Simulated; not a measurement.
# KSb5: one candidate of a structure search, part 2 of 2

Where does this trial cell of KSb5 go when cell and atoms are let free?

DFT PBE, scalar-relativistic, plane waves, PAW.

### 3 Full relaxation

Contents of input.yaml:

```yaml
crystal:
  lattice:
    - [0.0, 4.49765972, 4.49765972]
    - [4.49765972, 0.0, 4.49765972]
    - [4.49765972, 4.49765972, 0.0]
  atoms:
    - { symbol: K, position: [0.0, 0.0, 0.0] }
    - { symbol: Sb, position: [0.75, 0.75, 0.75] }
    - { symbol: Sb, position: [0.375, 0.375, 0.875] }
    - { symbol: Sb, position: [0.375, 0.875, 0.375] }
    - { symbol: Sb, position: [0.875, 0.375, 0.375] }
    - { symbol: Sb, position: [0.375, 0.375, 0.375] }
basis:
  ecutwfc: 420
kpoints:
  mp_grid: { grid: [8, 8, 8] }
hamiltonian:
  xc: pbe
scf:
  occupations: { method: gaussian, width: 0.1 }
output:
  forces: true
  stress: true
  eigenvalues: true
  write_density: true
  write_potential: true
  elf: true
  volumetric_format: npy
relax:
  adjacent_minimum: "off"
  f_tol: 0.01
  max_steps: 80
  cell: { stress_tol: 0.05 }
```

Command:

```bash
$ dft run input.yaml --threads 1 --pin off --max-ram 2048MiB --backend cpu --events-out ev --progress --plain --runs-dir out
```

Output:

```text
Warning: RAYON_NUM_THREADS=1 ignored (pool sized by the plan → 1); use --threads N
Engine: dft, x86_64-unknown-linux-gnu
Pseudopotentials: kind: paw
Pseudopotential: K, paw, valence charge 9, recommended cutoff 420 eV (normal), K.paw
Pseudopotential: Sb, paw, valence charge 15, recommended cutoff 420 eV (normal), Sb.paw
Functional definition: PBE
  parameter kappa = 0.804
  parameter beta = 0.06672455060314922
  exchange = pbe_x(kappa = kappa, mu = beta*pi^2/3)
  correlation = pbe_c(beta = beta)
Crystal: 6 atoms, lattice volume = 181.966 Å³
Basis set: ecut = 420 eV, 3527 PW (Γ), exchange–correlation on 90×90×90 points (8 copies of the dense FFT grid, shifted against one another)
Bands: 51, of which v1, the nominal top of the filled ones, is band 42 counted from 1 (41 counted from 0)
Symmetry: 24 space group operations
Space group: F-43m (ITA 216), of the structure as read, at distance tolerance 5.7e-5 Å
k-points: 29 of 512 (time reversal used)
Non-local potential: K, projectors of the file, l = 0: 3, l = 1: 2, l = 2: 2
Non-local potential: Sb, projectors of the file, l = 0: 2, l = 1: 2, l = 2: 2, l = 3: 2
PAW form: soft (Blöchl's): semilocal exchange-correlation on the pseudo side does not see the compensation charge
PAW one-centre angular grid: K, 110 points (default); XC on 64 Gauss nodes
PAW one-centre angular grid: Sb, 590 points (default); XC on 64 Gauss nodes
Initial density: superposition of atomic densities (neutral atoms: chi_scale 0, normalization atom), corrected by the library's trained network
Initial wavefunctions: pseudopotential atomic-orbital guess
Functional: x = pbe(κ = 0.804, μ = 0.2195149727645171), c = pbe(β = 0.06672455060314922)
SCF iter   1: F=—  HF=-33959.604949 eV  |F-HF|=—  |Δ(HF+E_count)|=         —  Δρ=1.75e-3  dr2=1.03e-2  ethr=1.77e-3  ⟨swp⟩=9.1  Hψ=6259  notcnv=0  defer=3
preconditioner: auto → Kerker (q_TF=auto, 2.398 Å⁻¹)  [metal: Δε(μ)=0.067 eV  Ē_g=9.169 eV  σ=0.100 eV  W_gap=0.35  n_scr=50 (ndim 8)  ℏωp=15.6 eV  f_vac=0.000  D(μ)=2.49/eV (n_scr^D=14)]
SCF iter   2: F=—  HF=-33959.604166 eV  |F-HF|=—  |Δ(HF+E_count)|=   7.83e-4  Δρ=1.12e-3  dr2=3.60e-3  ethr=1.23e-5  ⟨swp⟩=2.5  Hψ=2591  notcnv=0  defer=4
SCF iter   3: F=—  HF=-33959.604022 eV  |F-HF|=—  |Δ(HF+E_count)|=   1.45e-4  Δρ=3.15e-4  dr2=1.98e-4  ethr=4.28e-6  ⟨swp⟩=2.0  Hψ=1808  notcnv=0  defer=4
SCF iter   4: F=—  HF=-33959.603984 eV  |F-HF|=—  |Δ(HF+E_count)|=   3.76e-5  Δρ=1.10e-4  dr2=2.41e-5  ethr=2.36e-7  ⟨swp⟩=2.6  Hψ=2553  notcnv=0  defer=4
SCF iter   5: F=—  HF=-33959.604064 eV  |F-HF|=—  |Δ(HF+E_count)|=   8.01e-5  Δρ=3.14e-5  dr2=2.37e-6  ethr=2.87e-8  ⟨swp⟩=2.7  Hψ=2402  notcnv=0  defer=4
SCF iter   6: F=—  HF=-33959.604065 eV  |F-HF|=—  |Δ(HF+E_count)|=   1.15e-6  Δρ=7.04e-6  dr2=2.36e-7  ethr=2.82e-9  ⟨swp⟩=2.0  Hψ=1772  notcnv=0  defer=4
SCF iter   7: F=-33959.604065 eV  HF=-33959.604065 eV  |F-HF|=2.82e-8  |Δ(HF+E_count)|=  6.62e-10  Δρ=2.59e-6  dr2=4.26e-8  ethr=1.19e-10  ⟨swp⟩=14.5  Hψ=9492  notcnv=0
SCF 1 converged in 7 iterations: F = -33959.604065 eV  dr2 = 4.26e-8
relax step   1: F+E_penalty+E_count = -33959.60406535 eV  Δ(F+E_penalty+E_count) = +0.000e0 eV  max|allowed force component| = 8.326e-2 eV/Å  Δτ_max = 0.0000 Å  P = +0.239 GPa  Ω = 181.966 Å³  (7 SCF iters, dr2 threshold 1.00e-7 eV, accepted)
Crystal: 6 atoms, lattice volume = 183.104 Å³
Initial density: handed on by an earlier stage of this run
Initial wavefunctions: those handed on with the density
iter 1 solved again at ethr=9.33e-7 eV; its pass at ethr=3.10e-3 eV (dr2=7.84e-4 eV) is discarded
SCF iter   1: F=—  HF=-33959.613251 eV  |F-HF|=—  |Δ(HF+E_count)|=         —  Δρ=8.22e-4  dr2=8.82e-4  ethr=9.33e-7  ⟨swp⟩=3.0  Hψ=7099  notcnv=0
preconditioner: auto → Kerker (q_TF=auto, 2.396 Å⁻¹)  [metal: Δε(μ)=0.074 eV  Ē_g=9.145 eV  σ=0.100 eV  W_gap=0.38  n_scr=50 (ndim 8)  ℏωp=15.5 eV  f_vac=0.000  D(μ)=2.52/eV (n_scr^D=14)]
SCF iter   2: F=—  HF=-33959.613240 eV  |F-HF|=—  |Δ(HF+E_count)|=   1.09e-5  Δρ=5.12e-4  dr2=4.36e-4  ethr=9.33e-7  ⟨swp⟩=1.0  Hψ=1479  notcnv=0
SCF iter   3: F=—  HF=-33959.613214 eV  |F-HF|=—  |Δ(HF+E_count)|=   2.61e-5  Δρ=6.89e-5  dr2=2.33e-5  ethr=5.19e-7  ⟨swp⟩=2.0  Hψ=1598  notcnv=0
SCF iter   4: F=—  HF=-33959.613268 eV  |F-HF|=—  |Δ(HF+E_count)|=   5.33e-5  Δρ=2.03e-5  dr2=1.36e-6  ethr=2.77e-8  ⟨swp⟩=2.0  Hψ=1718  notcnv=0
SCF iter   5: F=-33959.613267 eV  HF=-33959.613267 eV  |F-HF|=2.17e-7  |Δ(HF+E_count)|=   1.45e-7  Δρ=8.75e-6  dr2=4.13e-7  ethr=5.16e-10  ⟨swp⟩=11.4  Hψ=10356  notcnv=0
SCF 2 converged in 5 iterations: F = -33959.613267 eV  dr2 = 4.13e-7
relax step   2: F+E_penalty+E_count = -33959.61326727 eV  Δ(F+E_penalty+E_count) = -9.202e-3 eV  max|allowed force component| = 4.984e-2 eV/Å  Δτ_max = 0.0188 Å  P = -0.007 GPa  Ω = 183.104 Å³  energy of the carried Pulay correction = -1.963e-4 eV  (5 SCF iters, dr2 threshold 4.33e-7 eV, accepted)
Crystal: 6 atoms, lattice volume = 182.753 Å³
iter 1 solved again at ethr=2.10e-6 eV; its pass at ethr=3.10e-3 eV (dr2=1.77e-3 eV) is discarded
SCF iter   1: F=—  HF=-33959.617289 eV  |F-HF|=—  |Δ(HF+E_count)|=         —  Δρ=1.32e-3  dr2=2.11e-3  ethr=2.10e-6  ⟨swp⟩=3.1  Hψ=6286  notcnv=0
preconditioner: auto → Resta (q_TF=auto, 2.397 Å⁻¹)  ε∞=3.9  [insulator: Δε(μ)=0.104 eV  Ē_g=9.172 eV  σ=0.100 eV  W_gap=0.54  n_scr=50 (ndim 8)  ℏωp=15.5 eV  f_vac=0.000  D(μ)=2.46/eV (n_scr^D=14)  ε∞_Penn≈3.9]
SCF iter   2: F=—  HF=-33959.617258 eV  |F-HF|=—  |Δ(HF+E_count)|=   3.06e-5  Δρ=7.83e-4  dr2=7.70e-4  ethr=2.10e-6  ⟨swp⟩=1.0  Hψ=1479  notcnv=0
SCF iter   3: F=—  HF=-33959.617277 eV  |F-HF|=—  |Δ(HF+E_count)|=   1.88e-5  Δρ=6.48e-5  dr2=2.00e-5  ethr=9.16e-7  ⟨swp⟩=2.0  Hψ=1616  notcnv=0
SCF iter   4: F=—  HF=-33959.617350 eV  |F-HF|=—  |Δ(HF+E_count)|=   7.24e-5  Δρ=3.31e-5  dr2=1.72e-6  ethr=2.39e-8  ⟨swp⟩=2.0  Hψ=1785  notcnv=0
SCF iter   5: F=—  HF=-33959.617350 eV  |F-HF|=—  |Δ(HF+E_count)|=   9.10e-7  Δρ=7.69e-6  dr2=1.87e-7  ethr=2.05e-9  ⟨swp⟩=2.0  Hψ=1863  notcnv=0
SCF iter   6: F=-33959.617350 eV  HF=-33959.617350 eV  |F-HF|=2.02e-9  |Δ(HF+E_count)|=   4.02e-8  Δρ=2.08e-6  dr2=1.21e-8  ethr=1.85e-10  ⟨swp⟩=10.4  Hψ=9321  notcnv=0
SCF 3 converged in 6 iterations: F = -33959.617350 eV  dr2 = 1.21e-8
relax step   3: F+E_penalty+E_count = -33959.61735049 eV  Δ(F+E_penalty+E_count) = -4.083e-3 eV  max|allowed force component| = 1.205e-2 eV/Å  Δτ_max = 0.0303 Å  P = +0.240 GPa  Ω = 182.753 Å³  energy of the carried Pulay correction = -1.358e-4 eV  (6 SCF iters, dr2 threshold 1.55e-7 eV, accepted)
Crystal: 6 atoms, lattice volume = 183.735 Å³
Basis set: ecut = 420 eV, 3647 PW (Γ), exchange–correlation on 90×90×90 points (8 copies of the dense FFT grid, shifted against one another)
iter 1 solved again at ethr=2.15e-7 eV; its pass at ethr=3.10e-3 eV (dr2=1.81e-4 eV) is discarded
SCF iter   1: F=—  HF=-33959.617913 eV  |F-HF|=—  |Δ(HF+E_count)|=         —  Δρ=1.87e-4  dr2=6.43e-5  ethr=2.15e-7  ⟨swp⟩=3.0  Hψ=6892  notcnv=0
preconditioner: auto → Resta (q_TF=auto, 2.395 Å⁻¹)  ε∞=3.9  [insulator: Δε(μ)=0.126 eV  Ē_g=9.149 eV  σ=0.100 eV  W_gap=0.62  n_scr=50 (ndim 8)  ℏωp=15.5 eV  f_vac=0.000  D(μ)=2.50/eV (n_scr^D=14)  ε∞_Penn≈3.9]
SCF iter   2: F=—  HF=-33959.617983 eV  |F-HF|=—  |Δ(HF+E_count)|=   6.99e-5  Δρ=1.08e-4  dr2=1.81e-5  ethr=7.65e-8  ⟨swp⟩=1.1  Hψ=1484  notcnv=0
SCF iter   3: F=—  HF=-33959.617982 eV  |F-HF|=—  |Δ(HF+E_count)|=   7.83e-7  Δρ=3.02e-5  dr2=4.17e-6  ethr=2.16e-8  ⟨swp⟩=2.0  Hψ=1738  notcnv=0
SCF iter   4: F=-33959.617981 eV  HF=-33959.617981 eV  |F-HF|=1.15e-8  |Δ(HF+E_count)|=   6.58e-7  Δρ=6.50e-6  dr2=9.52e-8  ethr=1.72e-10  ⟨swp⟩=9.6  Hψ=10304  notcnv=0
SCF 4 converged in 4 iterations: F = -33959.617981 eV  dr2 = 9.52e-8
relax step   4: F+E_penalty+E_count = -33959.61798130 eV  Δ(F+E_penalty+E_count) = -6.308e-4 eV  max|allowed force component| = 2.379e-3 eV/Å  Δτ_max = 0.0036 Å  P = -0.016 GPa  Ω = 183.735 Å³  energy of the carried Pulay correction = -3.047e-4 eV  (4 SCF iters, dr2 threshold 1.44e-7 eV, accepted)
Initial wavefunctions: pseudopotential atomic-orbital guess (no wavefunctions were taken with the density)
iter 1 solved again at ethr=3.31e-7 eV; its pass at ethr=3.10e-3 eV (dr2=2.78e-4 eV) is discarded
SCF iter   1: F=—  HF=-33959.618210 eV  |F-HF|=—  |Δ(HF+E_count)|=         —  Δρ=1.06e-5  dr2=1.08e-7  ethr=3.31e-7  ⟨swp⟩=3.4  Hψ=9741  notcnv=0
eigensolver tolerance schedule: the retry pair's looser diagonalisation over-reported the residual by 2567.50 of it (diagonalisation noise at 0.38 of the residual, at the tolerance the schedule requests for it); recorded, not acted on — ethr = c·dr2/N_el stays at c = 1.0e-1
preconditioner: auto → Resta (q_TF=auto, 2.395 Å⁻¹)  ε∞=3.9  [insulator: Δε(μ)=0.126 eV  Ē_g=9.150 eV  σ=0.100 eV  W_gap=0.62  n_scr=50 (ndim 8)  ℏωp=15.5 eV  f_vac=0.000  D(μ)=2.49/eV (n_scr^D=14)  ε∞_Penn≈3.9]
SCF iter   2: F=—  HF=-33959.618286 eV  |F-HF|=—  |Δ(HF+E_count)|=   7.59e-5  Δρ=5.91e-6  dr2=3.69e-8  ethr=1.29e-10  ⟨swp⟩=2.9  Hψ=2869  notcnv=0
SCF iter   3: F=—  HF=-33959.618286 eV  |F-HF|=—  |Δ(HF+E_count)|=   5.43e-8  Δρ=1.48e-6  dr2=8.58e-9  ethr=4.39e-11  ⟨swp⟩=2.0  Hψ=1941  notcnv=0
SCF iter   4: F=—  HF=-33959.618286 eV  |F-HF|=—  |Δ(HF+E_count)|=  1.24e-10  Δρ=5.21e-7  dr2=3.16e-10  ethr=1.02e-11  ⟨swp⟩=2.1  Hψ=1832  notcnv=0
SCF iter   5: F=-33959.618286 eV  HF=-33959.618286 eV  |F-HF|=1.46e-11  |Δ(HF+E_count)|=  4.00e-10  Δρ=1.54e-7  dr2=2.64e-11  ethr=1.00e-12  ⟨swp⟩=9.3  Hψ=7533  notcnv=0
SCF 5 converged in 5 iterations: F = -33959.618286 eV  dr2 = 2.64e-11
relax step   5: F+E_penalty+E_count = -33959.61828579 eV  Δ(F+E_penalty+E_count) = -3.045e-4 eV  max|allowed force component| = 2.381e-3 eV/Å  Δτ_max = 0.0000 Å  P = -0.017 GPa  Ω = 183.735 Å³  stress off target by 1.72e-2 GPa  SCF on the basis re-selected at this cell (its energy is not comparable with the rows above)  (5 SCF iters)
basis re-selected at this cell: Δ(F+E_penalty+E_count) = -3.045e-4 eV, ΔP = -0.001 GPa vs the last step (what re-selecting the basis moved, of the pressure what is left beyond the Pulay correction that the steps carried, after the strain that the cell walked since its last selection, with what the two solves' SCF thresholds leave and, on support functions, any second-order correction that the steps lacked; it is no measure of the basis error at this ecutwfc). This SCF's stress stands 1.72e-2 GPa from its target on what of the cell is left free (relax.cell.stress_tol is 5.00e-2 GPa) and its largest allowed force component is 2.38e-3 eV/Å (relax.f_tol is 1.00e-2 eV/Å): within both
SCF converged after 5 iterations
Free energy (F): -33959.618286 eV
Harris-Foulkes:  -33959.618286 eV  (|F-HF|=1.46e-11)
Internal energy: -33959.605817 eV  (E = F + TS)
E sigma→0 (E₀):  -33959.612051 eV
Entropy (-TS):   -0.012469 eV (-2.078 meV/atom)
Fermi energy:    9.039238 eV
--- Per-component energies (eV) ---
  E_band       = -969.490530
  E_kinetic    = 1285.521851
  E_local      = -8742.669090  (includes V_loc(G=0)·N_el)
  E_nonlocal   = 1820.189500
  E_hartree    = 3903.004458
  E_xc         = -826.333011
  E_vxc        = -644.574234  (∫ρ·V_xc dr)
  E_paw        = -23654.565064  (= ΣΔE_a)
  E_vpaw       = -2493.967702  (= ΣTr[D̂ρ^β])
  E_aug_tail   = -0.000011  (compensation charges beyond the density's cutoff)
  E_ewald      = -7744.754449
  E_smearing   = -0.012469  (= −TS)
  E_closure    = 0.000000  (closes the sum)
  Σ components = -33959.618286   (vs F -33959.618286, Δ=0.00e0)
--- Forces (eV/Å), atoms counted from 1 ---
  atom   1  K      0.00000000    -0.00000000     0.00000000
  atom   2  Sb     0.00000000    -0.00000000     0.00000000
  atom   3  Sb    -0.00238058    -0.00238058     0.00238058
  atom   4  Sb    -0.00238058     0.00238058    -0.00238058
  atom   5  Sb     0.00238058    -0.00238058    -0.00238058
  atom   6  Sb     0.00238058     0.00238058     0.00238058
  max |Σ_I F_I| component: 9.54e-17 eV/Å
--- Stress (GPa, compression-positive) ---
       -0.017249       0.000000       0.000000
        0.000000      -0.017249       0.000000
        0.000000       0.000000      -0.017249
  P = ⅓ Tr σ = -0.0172 GPa (-0.172 kbar)
--- Band table (eV; the first three rows and the last of 29) ---
  k-point 0: bands = ["-21.4942", "-20.2283", "-20.1885", "-20.1885", "-20.1885", "-20.1857", "-20.1857", "-20.1111", "-20.1111", "-20.1111", "-20.0862", "-20.0862", "-20.0862", "-20.0848", "-20.0848", "-20.0848", "-20.0820", "-20.0820", "-20.0366", "-20.0366", "-20.0366", "-19.8732", "-19.8732", "-19.8732", "-19.8699", "-19.8699", "-5.0311", "-5.0311", "-5.0311", "-3.0352", "0.8561", "1.1302", "1.1302", "1.1302", "3.0879", "4.9585", "4.9585", "4.9585", "6.6039", "6.6039", "8.6120", "8.6120", "8.6120", "11.9339", "12.1824", "12.1824", "12.1824", "13.2328", "13.2328", "13.2328", "15.0530"]
  k-point 1: bands = ["-21.4942", "-20.2252", "-20.1872", "-20.1871", "-20.1871", "-20.1820", "-20.1820", "-20.1112", "-20.1102", "-20.1102", "-20.0890", "-20.0872", "-20.0872", "-20.0861", "-20.0852", "-20.0852", "-20.0825", "-20.0825", "-20.0409", "-20.0409", "-20.0366", "-19.8732", "-19.8732", "-19.8732", "-19.8698", "-19.8698", "-5.0365", "-5.0313", "-5.0313", "-2.9613", "0.6510", "0.8972", "1.1010", "1.1010", "3.4526", "5.0486", "5.0486", "5.2330", "6.5881", "6.5881", "8.4837", "8.7981", "8.7981", "11.6641", "11.6641", "12.2016", "12.2483", "12.5619", "13.1543", "13.1543", "15.2939"]
  k-point 2: bands = ["-21.4942", "-20.2179", "-20.1861", "-20.1861", "-20.1824", "-20.1689", "-20.1689", "-20.1121", "-20.1076", "-20.1076", "-20.1002", "-20.0916", "-20.0916", "-20.0862", "-20.0862", "-20.0862", "-20.0830", "-20.0830", "-20.0519", "-20.0519", "-20.0366", "-19.8732", "-19.8732", "-19.8731", "-19.8698", "-19.8698", "-5.0489", "-5.0320", "-5.0320", "-2.7528", "-0.0508", "0.8033", "1.0342", "1.0342", "4.0069", "5.2295", "5.2295", "6.0122", "6.6894", "6.6894", "8.3153", "9.1462", "9.1462", "10.7204", "10.7204", "11.2979", "12.2490", "12.9874", "13.1119", "13.1119", "14.3094"]
  k-point 28: bands = ["-21.4942", "-20.1875", "-20.1747", "-20.1734", "-20.1723", "-20.1436", "-20.1405", "-20.1238", "-20.1161", "-20.1052", "-20.1052", "-20.1035", "-20.0999", "-20.0911", "-20.0899", "-20.0874", "-20.0853", "-20.0839", "-20.0759", "-20.0660", "-20.0625", "-19.8733", "-19.8729", "-19.8729", "-19.8698", "-19.8697", "-5.0508", "-5.0442", "-5.0404", "-1.8567", "-1.2564", "-0.1359", "0.6782", "1.3333", "5.2760", "5.6924", "6.0113", "7.3045", "7.3995", "7.9232", "8.0241", "8.4789", "8.8735", "10.3856", "10.4409", "10.6312", "10.8421", "11.4670", "11.4767", "13.1884", "13.9723"]
--- Relaxed structure (4 steps of the walk, 4 accepted, 1 SCFs on fresh bases) ---
  F+E_penalty+E_count = -33959.61828579 eV   max|allowed force component| = 2.381e-3 eV/Å   (the final SCF, on the basis selected at the relaxed cell)
  cell:  # Å, volume = 183.7354 Å³
    - [-1.2725691652156735e-32, 4.512192117416382, 4.512192117416382]
    - [4.512192117416382, -6.85327538424457e-33, 4.512192117416382]
    - [4.512192117416382, 4.512192117416382, -1.5413500399509158e-33]
  atoms:
    - { symbol: K, position: [2.0088265156808888e-19, 2.0088265156808845e-19, -2.0088265156808878e-19] }
    - { symbol: Sb, position: [0.7500000000000001, 0.7500000000000001, 0.7500000000000001] }
    - { symbol: Sb, position: [0.37792330623373444, 0.37792330623373444, 0.8662300812987969] }
    - { symbol: Sb, position: [0.37792330623373444, 0.8662300812987969, 0.3779233062337344] }
    - { symbol: Sb, position: [0.8662300812987969, 0.37792330623373444, 0.3779233062337344] }
    - { symbol: Sb, position: [0.37792330623373444, 0.37792330623373444, 0.37792330623373444] }
```

It took 31 s on 1 thread of AMD EPYC 9R45 (Zen 5), shared host; peak memory 0.59 GiB.

The steps of the relaxation:

| step | energy from step 1 (eV/cell) | largest force component (eV/Å) | pressure (GPa) | volume (Å³) |
| --- | --- | --- | --- | --- |
| 1 | 0.0000 | 0.0833 | 0.24 | 181.97 |
| 2 | -0.0092 | 0.0498 | -0.01 | 183.10 |
| 3 | -0.0133 | 0.0120 | 0.24 | 182.75 |
| 4 | -0.0139 | 0.0024 | -0.02 | 183.74 |
| 5 | -0.0142 | 0.0024 | -0.02 | 183.74 |

Step 1 is the start. Step 5 repeats the geometry before it on a plane-wave basis chosen anew for that cell, so its energy need not be comparable with the rows above.

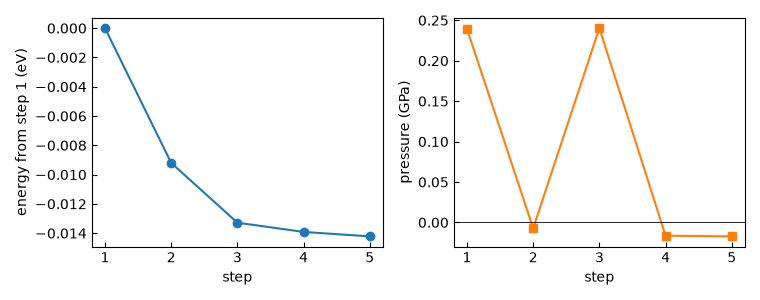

Energy and pressure along the relaxation.

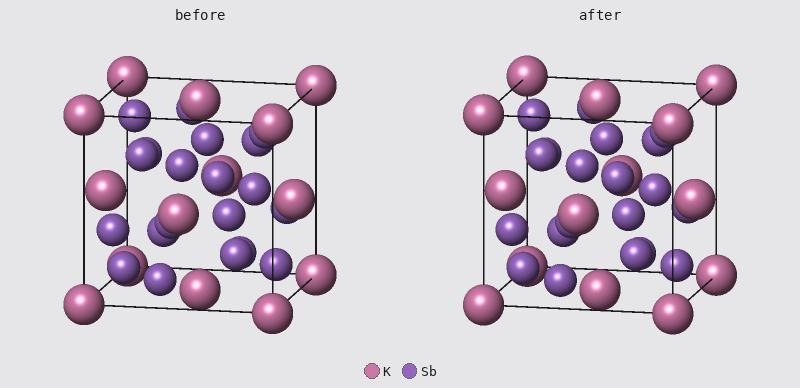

The structure before (left) and after (right) the relaxation, drawn at the same scale. The change is too small to see at this scale.

Lengths and angles in the start's conventional setting:

|  | before | after | change |
| --- | --- | --- | --- |
| a (Å) | 8.995 | 9.024 | +0.3 % |
| b (Å) | 8.995 | 9.024 | +0.3 % |
| c (Å) | 8.995 | 9.024 | +0.3 % |
| volume (Å³/atom) | 30.33 | 30.62 | +1.0 % |
| shortest distance (Å) | 3.180 | 3.116 | -2.0 % |
| space group (0.01 Å) | F-43m | F-43m | same |

The run keeps the 24 symmetry operations of the start, so it could not have lowered the symmetry.

Axes a, b and c in the maps are those of this run's conventional cell (a, b, c = 9.024, 9.024, 9.024 Å).

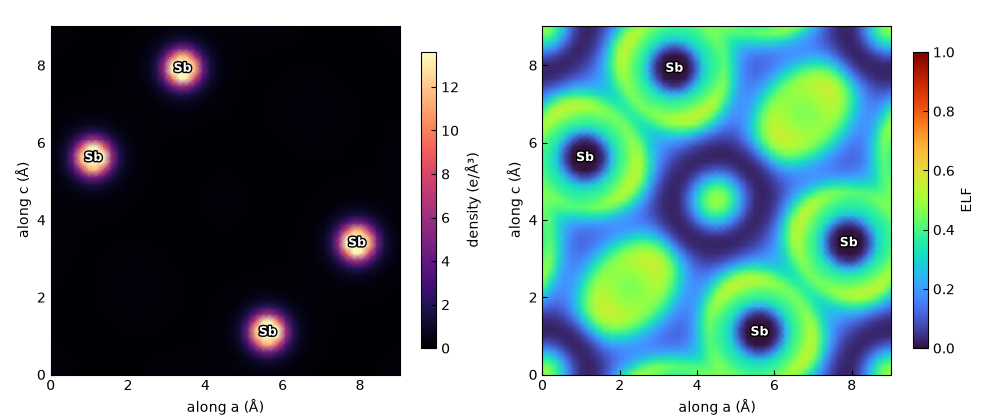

Density (left) and ELF (right) in a lattice plane of the grid's cell (edges 9.02 and 9.02 Å, at 0.122 of the third edge), which holds Sb. Only atoms in the plane are labelled; the density scale stops at 13.60 e/Å³. Both are smooth fields of the valence electrons: close to the nuclei they are not physical.

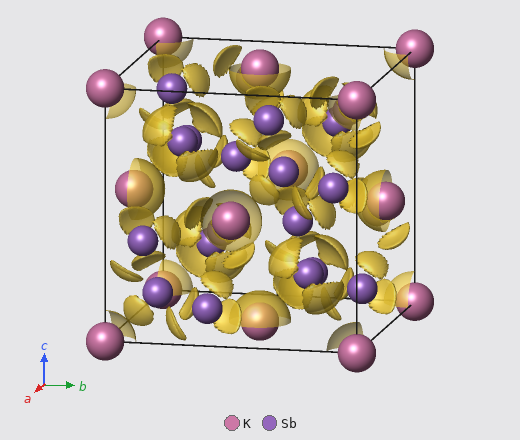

Surface of ELF = 0.53, drawn in one cell.

Outside the cores ELF peaks at 0.59 beside Sb, off the lines to its neighbours, 1.4 Å from Sb.

### 4 Summary of results

This closing draws on all 2 parts. Changes of volume or cell count from the first structure of part 1.

| quantity | value |
| --- | --- |
| symmetry at the end (tolerance 0.05 Å) | space group F-43m (No. 216) |
| conventional cell | a = 9.024 Å, b = 9.024 Å, c = 9.024 Å, α = 90.00°, β = 90.00°, γ = 90.00° |
| volume | 30.62 Å³/atom |
| energy over the elements | +0.10 eV/atom |
| gap on the mesh | none (metal) |

**Reading.** The space group F-43m (No. 216) is kept, and the volume per atom grows by 1.0 % from the first guess. The formation energy is positive, so the separate elements lie lower. No finished test with a distortion of lower symmetry is shown, so the end may be a saddle point. The runs treat Sb without spin-orbit coupling.
